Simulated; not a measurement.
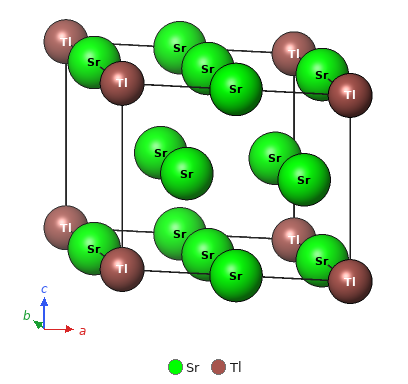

Crystal structure, spheres-only style, seen slightly off an axis. Atoms at the boundary of the conventional unit cell (the box) are drawn once for each face, edge or corner they touch.

Sr7Tl, space group P-6m2 (No. 187), a = 8.310 Å, b = 8.310 Å, c = 6.618 Å, α = 90.00°, β = 90.00°, γ = 120.00°. Origin of the cell: a structure type filled with these elements by a generator (whether the compound takes this form wasn't checked). Earlier steps of the study, as a rule a relaxation of our own, may have changed the cell and positions, so they can lie some per cent off the listed ones. It was run through an electronic-structure code as a DFT input.

This one geometry was computed with an electronic-structure code (DFT, plane waves, PAW) at three levels of theory: LDA, PBE with spin-orbit coupling and PBE.

Which level gives the highest pressure at this volume, and what does that say about its equilibrium volume?

Highest: PBE with spin-orbit coupling (-0.1 GPa) and PBE (0.0 GPa), which points to the largest equilibrium volume. Lowest, with the smallest volume: LDA (-1.6 GPa). Levels within 0.5 GPa of each other can't be told apart.

How does the band gap change with the level of theory?

All levels give a metal.

Collect the results in a table.

| level | cutoff (eV) | k-mesh of the run's cell | gap (eV) | pressure (GPa) |
| --- | --- | --- | --- | --- |
| LDA | 420 | 6×6×6 | metal | -1.6 |
| PBE with spin-orbit coupling | 420 | 6×6×6 | metal | -0.1 |
| PBE | 420 | 6×6×6 | metal | 0.0 |

Gaps are taken on the k-mesh, the band path or extra points of each run.

Wall-clock times with 8 atoms in the input: LDA single point, 47 s; PBE single point, 48 s; PBE single point with spin-orbit coupling, 2.3 min. They ran on 4 threads of AMD EPYC 9R45 (Zen 5). Launch command: `dft run input.yaml --threads 4 --pin off --max-ram 8192MiB --backend cpu --events-out ev --progress --plain --runs-dir out`. This isn't a like-for-like benchmark. The hosts were shared, and the program was a development build.
